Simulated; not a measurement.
# Mending a geometry relaxation on TiH$_{2}$ClO$_{2}$F$_{2}$

System: TiH$_{2}$ClO$_{2}$F$_{2}$, multiplicity 2.
Method of run A: UKS PBE/def2-SVP.

The run did not end well. The input holds or restrains some coordinates. Text and figures count atoms from 1; the logs count them from 0 in places.

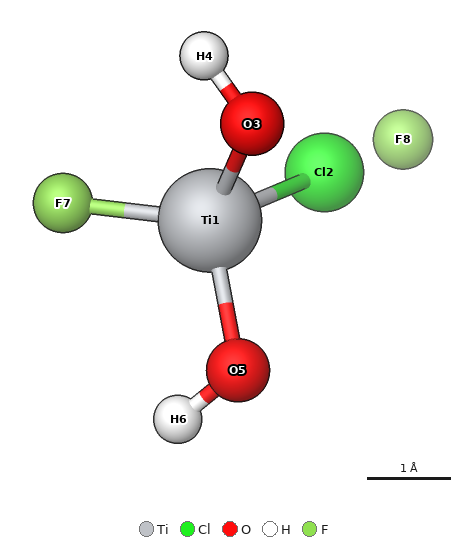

Fig. 1: The input geometry (ball-and-stick view, seen at a tilt; atoms are numbered from 1 in the order of the input). Sticks mark near contacts.

**The input, run A**
```yaml
crystal:
  periodic: [false, false, false]
  atoms:
    - { symbol: Ti, position_ang: [0.0, 0.0, 0.0] }
    - { symbol: Cl, position_ang: [0.0, 0.0, 2.62] }
    - { symbol: O, position_ang: [1.8106, 0.0, -0.6394] }
    - { symbol: H, position_ang: [2.1269, -0.9521, -0.756] }
    - { symbol: O, position_ang: [-0.9043, 1.5667, -0.6394] }
    - { symbol: H, position_ang: [-1.8621, 1.336, -0.8617] }
    - { symbol: F, position_ang: [-0.8619, -1.4933, -0.6094] }
    - { symbol: F, position_ang: [0.0, 0.0, 4.42] }
magnetization:
  spin_polarized: true
  initial_magnetization: 1
basis:
  gaussian: { orbitals: def2-SVP }
hamiltonian:
  xc: pbe
relax:
  f_tol: 0.15
  max_steps: 25
  restrain:
    - { distance: [1, 7], at: 2.7, k: 30.0 }
    - { distance: [0, 1], at: 2.37, k: 30.0 }
```

Command:
```bash
dft run input.yaml --threads 4 --pin off --max-ram 5120MiB --backend cpu --events-out ev --progress --plain --runs-dir out
```

Hardware: 4 threads of Arm Neoverse V2, 24 GiB of memory available, shared host.

**Output, shortened to warnings, some set-up lines, iterations and results (run A)**
```
Error: geometry relaxation did not converge after 25 steps: max|allowed force component| = 1.15e0 eV/Å without the restraints, 9.27e-1 eV/Å with the forces of `relax.restrain` added, the figure compared with `relax.f_tol` (threshold 1.5e-1). Raise `relax.max_steps` over both its present limit and 25, loosen `relax.f_tol`, or start from a geometry closer to equilibrium; or lower a very stiff …
[...]
mean field evaluation 1: about -45148.9808 eV, gradient 6.8e1 eV
mean field evaluation 2: about -44470.8122 eV, gradient 3.3e2 eV
mean field evaluation 4: about -44423.8076 eV, gradient 3.6e2 eV
mean field evaluation 8: about -45166.2523 eV, gradient 4.7e-2 eV
mean field evaluation 16: about -45160.9615 eV, gradient 2.1e1 eV
[... 24 lines ...]
relax step  22: F+E_penalty+E_count = -45168.90917851 eV  Δ(F+E_penalty+E_count) = -2.714e-1 eV  max|allowed force component| = 5.537e-1 eV/Å  E_restraint = 0.04801875 eV  …
mean field evaluation 256: about -45168.9484 eV, gradient 1.1e-2 eV
relax step  23: F+E_penalty+E_count = -45168.94842206 eV  Δ(F+E_penalty+E_count) = -3.924e-2 eV  max|allowed force component| = 9.154e-1 eV/Å  E_restraint = 0.03600838 eV  …
relax step  24: F+E_penalty+E_count = -45168.98518916 eV  Δ(F+E_penalty+E_count) = -3.677e-2 eV  max|allowed force component| = 6.945e-1 eV/Å  E_restraint = 0.00168615 eV  …
relax step  25: F+E_penalty+E_count = -45169.02354657 eV  Δ(F+E_penalty+E_count) = -3.836e-2 eV  max|allowed force component| = 1.153e0 eV/Å  E_restraint = 0.03977008 eV  …
  distance Cl 1 - F 7 = 2.7415 Å
  distance Ti 0 - Cl 1 = 2.4005 Å
[...]
```

### What went wrong, and how is the input to be mended?

The run did not converge: “geometry relaxation did not converge after 25 steps: max|allowed force component| = 1.15e0 eV/Å without the restraints, 9.27e-1 eV/Å with the forces of `relax.restrain` added, the figure compared with `relax.f_tol` (threshold 1.5e-1). Raise `relax.max_steps` over both its present limit and 25, loosen `relax.f_tol`, or start from a geometry closer to equilibrium …” Its last values aren't those of a finished run.

A run of the same system that converges differs from this input as follows (lines with − go, lines with + come):
```diff
-    - { distance: [1, 7], at: 2.7, k: 30.0 }
-    - { distance: [0, 1], at: 2.37, k: 30.0 }
+    - { distance: [1, 7], at: 1.5, k: 30.0 }
+    - { distance: [0, 1], at: 3.57, k: 30.0 }
```

**Output, shortened to warnings, some set-up lines, iterations and results (run B)**
```
[...]
mean field evaluation 1: about -45148.9808 eV, gradient 6.8e1 eV
mean field evaluation 2: about -44470.8122 eV, gradient 3.3e2 eV
mean field evaluation 4: about -44423.8076 eV, gradient 3.6e2 eV
mean field evaluation 8: about -45166.2523 eV, gradient 4.7e-2 eV
mean field evaluation 16: about -45160.9615 eV, gradient 2.1e1 eV
[... 6 lines ...]
mean field evaluation 64: about -45165.7727 eV, gradient 1.2e-3 eV
relax step   6: F+E_penalty+E_count = -45165.77266480 eV  Δ(F+E_penalty+E_count) = -1.389e-1 eV  max|allowed force component| = 2.494e0 eV/Å  E_restraint = 0.34898864 eV  …
relax step   7: F+E_penalty+E_count = -45165.67739536 eV  Δ(F+E_penalty+E_count) = -4.361e-2 eV  max|allowed force component| = 3.681e0 eV/Å  E_restraint = 0.18358139 eV  …
relax step   8: F+E_penalty+E_count = -45165.69835642 eV  Δ(F+E_penalty+E_count) = -2.096e-2 eV  max|allowed force component| = 3.697e0 eV/Å  E_restraint = 0.18232788 eV  …
mean field evaluation 96: about -45165.6984 eV, gradient 2.3e-2 eV
mean field -45165.69835642 eV, -1659.8088001885 hartree, gradient 1.4e-5 eV, S^2 0.753088; 6 other end points of the search recorded, 0 dependent functions left out
the calculation of the forces begins
reference -45165.69845291 eV, -1659.8088037345 hartree; 38, 37 occupied and 77, 78 virtual orbitals, 1273 factors
Total energy: -45165.69845291 eV, -1659.8088037345 hartree
Atom 0 at    -0.065367    -0.127167    -0.476035 Å, force     0.052531     0.090766     0.418423 eV/Å
Atom 1 at     0.020159     0.049358     3.074934 Å, force     0.150232     0.247542    -3.696760 eV/Å
Atom 2 at     1.701659    -0.061567    -0.757262 Å, force    -0.011925    -0.062259     0.016705 eV/Å
Atom 3 at     2.377860    -0.760760    -0.810864 Å, force     0.010242     0.037123    -0.014873 eV/Å
Atom 4 at    -0.888134     1.432395    -0.790706 Å, force    -0.047649    -0.048391     0.018418 eV/Å
Atom 5 at    -1.833286     1.656474    -0.865425 Å, force     0.024796     0.032823    -0.015127 eV/Å
Atom 6 at    -0.946669    -1.652751    -0.517924 Å, force    -0.019105    -0.033087    -0.004042 eV/Å
Atom 7 at    -0.057023    -0.078682     4.677381 Å, force    -0.159123    -0.264517     3.277256 eV/Å
Dipole moment:    -0.030650    -0.062447    -0.675779 e Å
```

**The two runs side by side**

```csv
quantity,run A,run B
outcome,not converged,converged
total energy (hartree),–,−1659.808804
⟨S²⟩,–,0.753
largest force (eV/Å),–,3.708
basis functions,–,115
wall time (shared host),65 s,21 s
```
